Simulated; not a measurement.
# SnH2Cl2O: molecular dynamics (part 1 of 5)

The run: molecular dynamics of SnH2Cl2O. Method and program: RKS CAM-B3LYP-D4/def2-SVP.

It belongs to a series of runs on one base structure; here: dynamics from the highest image of the converged band. Figures and captions count atoms from 1; the log counts them from 0 in places.

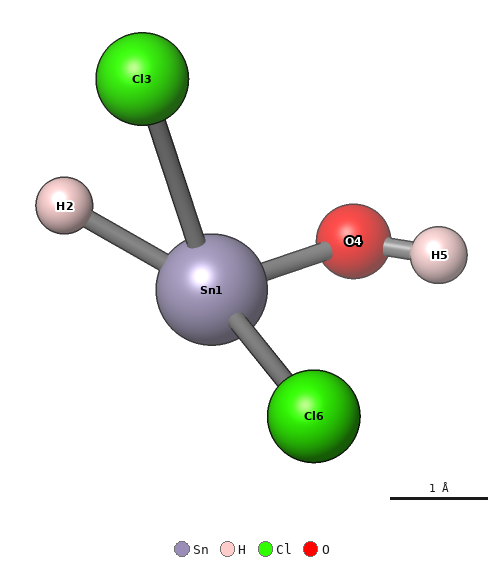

**Figure 1.** The starting structure (ball-and-stick view, seen at a tilt; atoms are numbered from 1 in the order of the input). Sticks mark near contacts.

**Input file**
```yaml
crystal:
  periodic: [false, false, false]
  atoms:
    - { symbol: Sn, position_ang: [-0.344444, -0.061059, 0.551554] }
    - { symbol: H, position_ang: [0.986607, -0.0188, 1.703591] }
    - { symbol: Cl, position_ang: [2.231537, 0.149262, 0.340388] }
    - { symbol: O, position_ang: [-1.103592, 1.491221, -0.374707] }
    - { symbol: H, position_ang: [-1.347064, 1.310939, -1.294272] }
    - { symbol: Cl, position_ang: [-0.930845, -1.870165, -0.829655] }
basis:
  gaussian: { orbitals: def2-SVP }
hamiltonian:
  xc: cam_b3lyp
  dispersion: d4
md:
  timestep: 0.5
  n_steps: 163
  ensemble: nve
  temperature: 100.0
  initial_velocities: maxwell_boltzmann
  seed: 7460
```

Command:
```bash
dft run input.yaml --threads 2 --pin off --max-ram 3072MiB --backend cpu --events-out ev --progress --plain --runs-dir out
```

**Log**
```
Engine: dft, x86_64-unknown-linux-gnu
Functional definition: CAM-B3LYP
  parameter alpha = 0.19
  parameter beta = 0.46
  parameter omega = 0.33/bohr
  parameter ac = 0.81
  exchange = (1 - alpha - beta)*b88_x + beta*b88_x_sr(omega) + alpha*exact_x + beta*exact_x_lr(omega)
  correlation = (1 - ac)*vwn5_c + ac*lyp_c
962 factors; integrals over basis functions are off by at most 3.5e-4 eV
274 factors; integrals over basis functions are off by at most 1.1e-6 eV
mean field evaluation 1: about -32941.3612 eV, gradient 5.2e1 eV
mean field evaluation 2: about -32929.0259 eV, gradient 9.5e1 eV
mean field evaluation 4: about -32946.7835 eV, gradient 4.7e0 eV
mean field evaluation 8: about -32946.8422 eV, gradient 8.2e-2 eV
mean field evaluation 16: about -32946.8422 eV, gradient 3.8e-5 eV
mean field -32946.84223600 eV, -1210.7741200012 hartree, gradient 3.8e-5 eV, S^2 0.000000; 0 other end points of the search recorded, 0 dependent functions left out
the calculation of the forces begins
reference -32946.84235117 eV, -1210.7741242338 hartree; 33, 33 occupied and 53, 53 virtual orbitals, 962 factors
md step     0: t =     0.00 fs  T =   100.0 K  F+E_penalty+E_count = -32946.98953043 eV  E_kin = 0.051704 eV  conserved = -32946.93782643 eV  (27 SCF iters)
these checks for a lower state are left out or cut short: starts, cluster_reference, orbital_swaps, neighbouring_geometries, increment
962 factors; integrals over basis functions are off by at most 3.5e-4 eV
274 factors; integrals over basis functions are off by at most 1.1e-6 eV
mean field -32946.84094474 eV, -1210.7740725482 hartree, gradient 1.2e-5 eV, S^2 0.000000; 0 other end points of the search recorded, 0 dependent functions left out
the calculation of the forces begins
reference -32946.84105998 eV, -1210.7740767833 hartree; 33, 33 occupied and 53, 53 virtual orbitals, 962 factors
md step     1: t =     0.50 fs  T =    97.5 K  F+E_penalty+E_count = -32946.98820720 eV  E_kin = 0.050420 eV  conserved = -32946.93778687 eV  (35 SCF iters)
[... from here on the SCF iterations and repeated set-up lines of each step are left out, up to the last step ...]
md step     2: t =     1.00 fs  T =    91.2 K  F+E_penalty+E_count = -32946.98484293 eV  E_kin = 0.047148 eV  conserved = -32946.93769477 eV  (28 SCF iters)
md step     3: t =     1.50 fs  T =    83.7 K  F+E_penalty+E_count = -32946.98086549 eV  E_kin = 0.043270 eV  conserved = -32946.93759552 eV  (28 SCF iters)
md step     4: t =     2.00 fs  T =    77.9 K  F+E_penalty+E_count = -32946.97783008 eV  E_kin = 0.040300 eV  conserved = -32946.93753056 eV  (28 SCF iters)
md step     5: t =     2.50 fs  T =    75.9 K  F+E_penalty+E_count = -32946.97676280 eV  E_kin = 0.039239 eV  conserved = -32946.93752353 eV  (27 SCF iters)
md step     6: t =     3.00 fs  T =    77.7 K  F+E_penalty+E_count = -32946.97777499 eV  E_kin = 0.040199 eV  conserved = -32946.93757613 eV  (26 SCF iters)
md step     7: t =     3.50 fs  T =    82.0 K  F+E_penalty+E_count = -32946.98003972 eV  E_kin = 0.042373 eV  conserved = -32946.93766703 eV  (26 SCF iters)
md step     8: t =     4.00 fs  T =    85.8 K  F+E_penalty+E_count = -32946.98213543 eV  E_kin = 0.044378 eV  conserved = -32946.93775711 eV  (32 SCF iters)
md step     9: t =     4.50 fs  T =    86.8 K  F+E_penalty+E_count = -32946.98266976 eV  E_kin = 0.044869 eV  conserved = -32946.93780124 eV  (31 SCF iters)
md step    10: t =     5.00 fs  T =    83.6 K  F+E_penalty+E_count = -32946.98098331 eV  E_kin = 0.043215 eV  conserved = -32946.93776847 eV  (32 SCF iters)
md step    11: t =     5.50 fs  T =    77.3 K  F+E_penalty+E_count = -32946.97761404 eV  E_kin = 0.039950 eV  conserved = -32946.93766374 eV  (32 SCF iters)
md step    12: t =     6.00 fs  T =    70.9 K  F+E_penalty+E_count = -32946.97419745 eV  E_kin = 0.036662 eV  conserved = -32946.93753523 eV  (27 SCF iters)
md step    13: t =     6.50 fs  T =    68.2 K  F+E_penalty+E_count = -32946.97271643 eV  E_kin = 0.035265 eV  conserved = -32946.93745146 eV  (27 SCF iters)
md step    14: t =     7.00 fs  T =    71.6 K  F+E_penalty+E_count = -32946.97446064 eV  E_kin = 0.037004 eV  conserved = -32946.93745629 eV  (27 SCF iters)
md step    15: t =     7.50 fs  T =    80.9 K  F+E_penalty+E_count = -32946.97936442 eV  E_kin = 0.041827 eV  conserved = -32946.93753718 eV  (27 SCF iters)
md step    16: t =     8.00 fs  T =    93.9 K  F+E_penalty+E_count = -32946.98619570 eV  E_kin = 0.048562 eV  conserved = -32946.93763388 eV  (32 SCF iters)
md step    17: t =     8.50 fs  T =   107.9 K  F+E_penalty+E_count = -32946.99346061 eV  E_kin = 0.055779 eV  conserved = -32946.93768130 eV  (31 SCF iters)
md step    18: t =     9.00 fs  T =   121.4 K  F+E_penalty+E_count = -32947.00040059 eV  E_kin = 0.062753 eV  conserved = -32946.93764771 eV  (28 SCF iters)
md step    19: t =     9.50 fs  T =   135.3 K  F+E_penalty+E_count = -32947.00750442 eV  E_kin = 0.069961 eV  conserved = -32946.93754298 eV  (30 SCF iters)
md step    20: t =    10.00 fs  T =   152.7 K  F+E_penalty+E_count = -32947.01637767 eV  E_kin = 0.078973 eV  conserved = -32946.93740428 eV  (31 SCF iters)
md step    21: t =    10.50 fs  T =   177.8 K  F+E_penalty+E_count = -32947.02918212 eV  E_kin = 0.091909 eV  conserved = -32946.93727360 eV  (31 SCF iters)
md step    22: t =    11.00 fs  T =   214.3 K  F+E_penalty+E_count = -32947.04798262 eV  E_kin = 0.110802 eV  conserved = -32946.93718080 eV  (31 SCF iters)
md step    23: t =    11.50 fs  T =   265.2 K  F+E_penalty+E_count = -32947.07426515 eV  E_kin = 0.137127 eV  conserved = -32946.93713859 eV  (31 SCF iters)
md step    24: t =    12.00 fs  T =   331.9 K  F+E_penalty+E_count = -32947.10874574 eV  E_kin = 0.171606 eV  conserved = -32946.93713973 eV  (30 SCF iters)
md step    25: t =    12.50 fs  T =   414.5 K  F+E_penalty+E_count = -32947.15149484 eV  E_kin = 0.214330 eV  conserved = -32946.93716478 eV  (31 SCF iters)
md step    26: t =    13.00 fs  T =   512.7 K  F+E_penalty+E_count = -32947.20228190 eV  E_kin = 0.265087 eV  conserved = -32946.93719460 eV  (31 SCF iters, 3 dispersion substeps)
md step    27: t =    13.50 fs  T =   626.0 K  F+E_penalty+E_count = -32947.26092215 eV  E_kin = 0.323687 eV  conserved = -32946.93723491 eV  (30 SCF iters, 3 dispersion substeps)
md step    28: t =    14.00 fs  T =   754.1 K  F+E_penalty+E_count = -32947.32724311 eV  E_kin = 0.389892 eV  conserved = -32946.93735068 eV  (30 SCF iters, 3 dispersion substeps)
md step    29: t =    14.50 fs  T =   894.5 K  F+E_penalty+E_count = -32947.40019039 eV  E_kin = 0.462506 eV  conserved = -32946.93768391 eV  (29 SCF iters, 3 dispersion substeps)
md step    30: t =    15.00 fs  T =  1039.4 K  F+E_penalty+E_count = -32947.47584754 eV  E_kin = 0.537426 eV  conserved = -32946.93842156 eV  (29 SCF iters, 3 dispersion substeps)
md step    31: t =    15.50 fs  T =  1170.7 K  F+E_penalty+E_count = -32947.54495405 eV  E_kin = 0.605290 eV  conserved = -32946.93966373 eV  (29 SCF iters, 3 dispersion substeps)
md step    32: t =    16.00 fs  T =  1258.6 K  F+E_penalty+E_count = -32947.59191984 eV  E_kin = 0.650731 eV  conserved = -32946.94118878 eV  (29 SCF iters, 3 dispersion substeps)
md step    33: t =    16.50 fs  T =  1269.6 K  F+E_penalty+E_count = -32947.59867682 eV  E_kin = 0.656452 eV  conserved = -32946.94222486 eV  (29 SCF iters, 3 dispersion substeps)
md step    34: t =    17.00 fs  T =  1188.6 K  F+E_penalty+E_count = -32947.55615930 eV  E_kin = 0.614570 eV  conserved = -32946.94158943 eV  (32 SCF iters, 3 dispersion substeps)
md step    35: t =    17.50 fs  T =  1047.9 K  F+E_penalty+E_count = -32947.48045633 eV  E_kin = 0.541781 eV  conserved = -32946.93867547 eV  (32 SCF iters, 3 dispersion substeps)
md step    36: t =    18.00 fs  T =   936.4 K  F+E_penalty+E_count = -32947.41905999 eV  E_kin = 0.484158 eV  conserved = -32946.93490182 eV  (33 SCF iters, 3 dispersion substeps)
md step    37: t =    18.50 fs  T =   957.6 K  F+E_penalty+E_count = -32947.42849210 eV  E_kin = 0.495102 eV  conserved = -32946.93338966 eV  (29 SCF iters, 3 dispersion substeps)
md step    38: t =    19.00 fs  T =  1150.5 K  F+E_penalty+E_count = -32947.53057287 eV  E_kin = 0.594851 eV  conserved = -32946.93572225 eV  (34 SCF iters, 3 dispersion substeps)
md step    39: t =    19.50 fs  T =  1452.8 K  F+E_penalty+E_count = -32947.69111533 eV  E_kin = 0.751171 eV  conserved = -32946.93994431 eV  (32 SCF iters, 3 dispersion substeps)
md step    40: t =    20.00 fs  T =  1747.8 K  F+E_penalty+E_count = -32947.84671457 eV  E_kin = 0.903679 eV  conserved = -32946.94303553 eV  (31 SCF iters, 3 dispersion substeps)
md step    41: t =    20.50 fs  T =  1941.6 K  F+E_penalty+E_count = -32947.94771101 eV  E_kin = 1.003888 eV  conserved = -32946.94382326 eV  (33 SCF iters, 3 dispersion substeps)
md step    42: t =    21.00 fs  T =  2000.7 K  F+E_penalty+E_count = -32947.97735470 eV  E_kin = 1.034431 eV  conserved = -32946.94292416 eV  (34 SCF iters, 3 dispersion substeps)
md step    43: t =    21.50 fs  T =  1941.2 K  F+E_penalty+E_count = -32947.94506307 eV  E_kin = 1.003700 eV  conserved = -32946.94136289 eV  (34 SCF iters, 3 dispersion substeps)
md step    44: t =    22.00 fs  T =  1803.0 K  F+E_penalty+E_count = -32947.87200493 eV  E_kin = 0.932202 eV  conserved = -32946.93980306 eV  (34 SCF iters, 3 dispersion substeps)
md step    45: t =    22.50 fs  T =  1629.2 K  F+E_penalty+E_count = -32947.78084416 eV  E_kin = 0.842342 eV  conserved = -32946.93850197 eV  (34 SCF iters, 3 dispersion substeps)
md step    46: t =    23.00 fs  T =  1457.8 K  F+E_penalty+E_count = -32947.69122836 eV  E_kin = 0.753718 eV  conserved = -32946.93750990 eV  (34 SCF iters, 3 dispersion substeps)
md step    47: t =    23.50 fs  T =  1318.5 K  F+E_penalty+E_count = -32947.61852087 eV  E_kin = 0.681698 eV  conserved = -32946.93682317 eV  (34 SCF iters, 3 dispersion substeps)
md step    48: t =    24.00 fs  T =  1232.2 K  F+E_penalty+E_count = -32947.57353848 eV  E_kin = 0.637101 eV  conserved = -32946.93643717 eV  (35 SCF iters, 3 dispersion substeps)
md step    49: t =    24.50 fs  T =  1211.0 K  F+E_penalty+E_count = -32947.56246647 eV  E_kin = 0.626134 eV  conserved = -32946.93633250 eV  (35 SCF iters, 3 dispersion substeps)
md step    50: t =    25.00 fs  T =  1258.4 K  F+E_penalty+E_count = -32947.58709206 eV  E_kin = 0.650634 eV  conserved = -32946.93645816 eV  (35 SCF iters, 3 dispersion substeps)
md step    51: t =    25.50 fs  T =  1370.8 K  F+E_penalty+E_count = -32947.64553437 eV  E_kin = 0.708778 eV  conserved = -32946.93675684 eV  (35 SCF iters, 3 dispersion substeps)
md step    52: t =    26.00 fs  T =  1539.3 K  F+E_penalty+E_count = -32947.73309719 eV  E_kin = 0.795884 eV  conserved = -32946.93721283 eV  (34 SCF iters, 3 dispersion substeps)
md step    53: t =    26.50 fs  T =  1749.7 K  F+E_penalty+E_count = -32947.84253986 eV  E_kin = 0.904657 eV  conserved = -32946.93788328 eV  (34 SCF iters, 3 dispersion substeps)
md step    54: t =    27.00 fs  T =  1981.4 K  F+E_penalty+E_count = -32947.96333617 eV  E_kin = 1.024458 eV  conserved = -32946.93887829 eV  (34 SCF iters, 3 dispersion substeps)
md step    55: t =    27.50 fs  T =  2204.8 K  F+E_penalty+E_count = -32948.08025122 eV  E_kin = 1.139973 eV  conserved = -32946.94027822 eV  (28 SCF iters, 3 dispersion substeps)
md step    56: t =    28.00 fs  T =  2380.0 K  F+E_penalty+E_count = -32948.17253044 eV  E_kin = 1.230554 eV  conserved = -32946.94197691 eV  (33 SCF iters, 3 dispersion substeps)
md step    57: t =    28.50 fs  T =  2461.4 K  F+E_penalty+E_count = -32948.21608656 eV  E_kin = 1.272629 eV  conserved = -32946.94345779 eV  (31 SCF iters, 3 dispersion substeps)
md step    58: t =    29.00 fs  T =  2413.9 K  F+E_penalty+E_count = -32948.19177247 eV  E_kin = 1.248096 eV  conserved = -32946.94367652 eV  (32 SCF iters, 3 dispersion substeps)
md step    59: t =    29.50 fs  T =  2242.0 K  F+E_penalty+E_count = -32948.10071043 eV  E_kin = 1.159190 eV  conserved = -32946.94152016 eV  (32 SCF iters, 3 dispersion substeps)
md step    60: t =    30.00 fs  T =  2014.6 K  F+E_penalty+E_count = -32947.97886727 eV  E_kin = 1.041637 eV  conserved = -32946.93723035 eV  (32 SCF iters, 3 dispersion substeps)
md step    61: t =    30.50 fs  T =  1851.7 K  F+E_penalty+E_count = -32947.89090120 eV  E_kin = 0.957393 eV  conserved = -32946.93350825 eV  (31 SCF iters, 3 dispersion substeps)
md step    62: t =    31.00 fs  T =  1851.4 K  F+E_penalty+E_count = -32947.89077474 eV  E_kin = 0.957227 eV  conserved = -32946.93354817 eV  (33 SCF iters, 3 dispersion substeps)
md step    63: t =    31.50 fs  T =  2012.9 K  F+E_penalty+E_count = -32947.97798988 eV  E_kin = 1.040757 eV  conserved = -32946.93723312 eV  (33 SCF iters, 3 dispersion substeps)
md step    64: t =    32.00 fs  T =  2239.1 K  F+E_penalty+E_count = -32948.09903334 eV  E_kin = 1.157711 eV  conserved = -32946.94132186 eV  (33 SCF iters, 3 dispersion substeps)
md step    65: t =    32.50 fs  T =  2414.6 K  F+E_penalty+E_count = -32948.19175531 eV  E_kin = 1.248460 eV  conserved = -32946.94329491 eV  (33 SCF iters, 3 dispersion substeps)
md step    66: t =    33.00 fs  T =  2474.5 K  F+E_penalty+E_count = -32948.22245412 eV  E_kin = 1.279411 eV  conserved = -32946.94304297 eV  (33 SCF iters, 3 dispersion substeps)
md step    67: t =    33.50 fs  T =  2414.9 K  F+E_penalty+E_count = -32948.19025743 eV  E_kin = 1.248612 eV  conserved = -32946.94164526 eV  (33 SCF iters, 3 dispersion substeps)
md step    68: t =    34.00 fs  T =  2268.6 K  F+E_penalty+E_count = -32948.11297729 eV  E_kin = 1.172939 eV  conserved = -32946.94003794 eV  (34 SCF iters, 3 dispersion substeps)
md step    69: t =    34.50 fs  T =  2078.5 K  F+E_penalty+E_count = -32948.01332911 eV  E_kin = 1.074672 eV  conserved = -32946.93865750 eV  (34 SCF iters, 3 dispersion substeps)
md step    70: t =    35.00 fs  T =  1884.2 K  F+E_penalty+E_count = -32947.91180939 eV  E_kin = 0.974200 eV  conserved = -32946.93760889 eV  (34 SCF iters, 3 dispersion substeps)
md step    71: t =    35.50 fs  T =  1716.8 K  F+E_penalty+E_count = -32947.82451815 eV  E_kin = 0.887647 eV  conserved = -32946.93687092 eV  (34 SCF iters, 3 dispersion substeps)
md step    72: t =    36.00 fs  T =  1598.9 K  F+E_penalty+E_count = -32947.76307339 eV  E_kin = 0.826672 eV  conserved = -32946.93640156 eV  (34 SCF iters, 3 dispersion substeps)
md step    73: t =    36.50 fs  T =  1545.0 K  F+E_penalty+E_count = -32947.73499430 eV  E_kin = 0.798822 eV  conserved = -32946.93617232 eV  (29 SCF iters, 3 dispersion substeps)
md step    74: t =    37.00 fs  T =  1562.4 K  F+E_penalty+E_count = -32947.74398652 eV  E_kin = 0.807814 eV  conserved = -32946.93617289 eV  (35 SCF iters, 3 dispersion substeps)
md step    75: t =    37.50 fs  T =  1651.0 K  F+E_penalty+E_count = -32947.79003223 eV  E_kin = 0.853624 eV  conserved = -32946.93640837 eV  (34 SCF iters, 3 dispersion substeps)
md step    76: t =    38.00 fs  T =  1803.3 K  F+E_penalty+E_count = -32947.86930285 eV  E_kin = 0.932402 eV  conserved = -32946.93690102 eV  (34 SCF iters, 3 dispersion substeps)
md step    77: t =    38.50 fs  T =  2004.1 K  F+E_penalty+E_count = -32947.97389238 eV  E_kin = 1.036202 eV  conserved = -32946.93769016 eV  (34 SCF iters, 3 dispersion substeps)
md step    78: t =    39.00 fs  T =  2229.1 K  F+E_penalty+E_count = -32948.09138244 eV  E_kin = 1.152557 eV  conserved = -32946.93882523 eV  (34 SCF iters, 3 dispersion substeps)
md step    79: t =    39.50 fs  T =  2444.8 K  F+E_penalty+E_count = -32948.20438615 eV  E_kin = 1.264059 eV  conserved = -32946.94032694 eV  (34 SCF iters, 3 dispersion substeps)
md step    80: t =    40.00 fs  T =  2608.4 K  F+E_penalty+E_count = -32948.29072741 eV  E_kin = 1.348656 eV  conserved = -32946.94207158 eV  (34 SCF iters, 3 dispersion substeps)
md step    81: t =    40.50 fs  T =  2673.8 K  F+E_penalty+E_count = -32948.32602898 eV  E_kin = 1.382457 eV  conserved = -32946.94357157 eV  (32 SCF iters, 3 dispersion substeps)
md step    82: t =    41.00 fs  T =  2607.1 K  F+E_penalty+E_count = -32948.29175345 eV  E_kin = 1.347952 eV  conserved = -32946.94380112 eV  (32 SCF iters, 3 dispersion substeps)
md step    83: t =    41.50 fs  T =  2415.3 K  F+E_penalty+E_count = -32948.19041092 eV  E_kin = 1.248818 eV  conserved = -32946.94159248 eV  (32 SCF iters, 3 dispersion substeps)
md step    84: t =    42.00 fs  T =  2173.3 K  F+E_penalty+E_count = -32948.06080412 eV  E_kin = 1.123687 eV  conserved = -32946.93711676 eV  (32 SCF iters, 3 dispersion substeps)
md step    85: t =    42.50 fs  T =  2009.6 K  F+E_penalty+E_count = -32947.97222604 eV  E_kin = 1.039030 eV  conserved = -32946.93319644 eV  (33 SCF iters, 3 dispersion substeps)
md step    86: t =    43.00 fs  T =  2029.3 K  F+E_penalty+E_count = -32947.98252426 eV  E_kin = 1.049213 eV  conserved = -32946.93331092 eV  (34 SCF iters, 3 dispersion substeps)
md step    87: t =    43.50 fs  T =  2229.3 K  F+E_penalty+E_count = -32948.09002015 eV  E_kin = 1.152648 eV  conserved = -32946.93737205 eV  (33 SCF iters, 3 dispersion substeps)
md step    88: t =    44.00 fs  T =  2500.6 K  F+E_penalty+E_count = -32948.23472696 eV  E_kin = 1.292911 eV  conserved = -32946.94181621 eV  (33 SCF iters, 3 dispersion substeps)
md step    89: t =    44.50 fs  T =  2715.1 K  F+E_penalty+E_count = -32948.34768981 eV  E_kin = 1.403819 eV  conserved = -32946.94387060 eV  (33 SCF iters, 3 dispersion substeps)
md step    90: t =    45.00 fs  T =  2802.3 K  F+E_penalty+E_count = -32948.39234249 eV  E_kin = 1.448891 eV  conserved = -32946.94345147 eV  (33 SCF iters, 3 dispersion substeps)
md step    91: t =    45.50 fs  T =  2760.4 K  F+E_penalty+E_count = -32948.36902657 eV  E_kin = 1.427221 eV  conserved = -32946.94180518 eV  (29 SCF iters, 3 dispersion substeps)
md step    92: t =    46.00 fs  T =  2627.4 K  F+E_penalty+E_count = -32948.29848918 eV  E_kin = 1.358470 eV  conserved = -32946.94001918 eV  (34 SCF iters, 3 dispersion substeps)
md step    93: t =    46.50 fs  T =  2450.7 K  F+E_penalty+E_count = -32948.20570222 eV  E_kin = 1.267101 eV  conserved = -32946.93860116 eV  (34 SCF iters, 3 dispersion substeps)
md step    94: t =    47.00 fs  T =  2270.4 K  F+E_penalty+E_count = -32948.11150415 eV  E_kin = 1.173867 eV  conserved = -32946.93763665 eV  (34 SCF iters, 3 dispersion substeps)
md step    95: t =    47.50 fs  T =  2115.0 K  F+E_penalty+E_count = -32948.03058573 eV  E_kin = 1.093560 eV  conserved = -32946.93702568 eV  (33 SCF iters, 3 dispersion substeps)
md step    96: t =    48.00 fs  T =  2003.5 K  F+E_penalty+E_count = -32947.97253722 eV  E_kin = 1.035901 eV  conserved = -32946.93663640 eV  (33 SCF iters, 3 dispersion substeps)
md step    97: t =    48.50 fs  T =  1948.0 K  F+E_penalty+E_count = -32947.94357588 eV  E_kin = 1.007188 eV  conserved = -32946.93638784 eV  (35 SCF iters, 3 dispersion substeps)
md step    98: t =    49.00 fs  T =  1956.0 K  F+E_penalty+E_count = -32947.94763179 eV  E_kin = 1.011351 eV  conserved = -32946.93628052 eV  (34 SCF iters, 3 dispersion substeps)
```

Timing: a run of the CAM-B3LYP-D4/def2-SVP dynamics calculation behind this (6 atoms in its input) took 7.9 min of wall time on 2 threads of Intel Xeon Platinum 8259CL (Skylake/Cascade Lake), with a peak memory of 0.25 GiB. The host was shared, and the program was a development build.
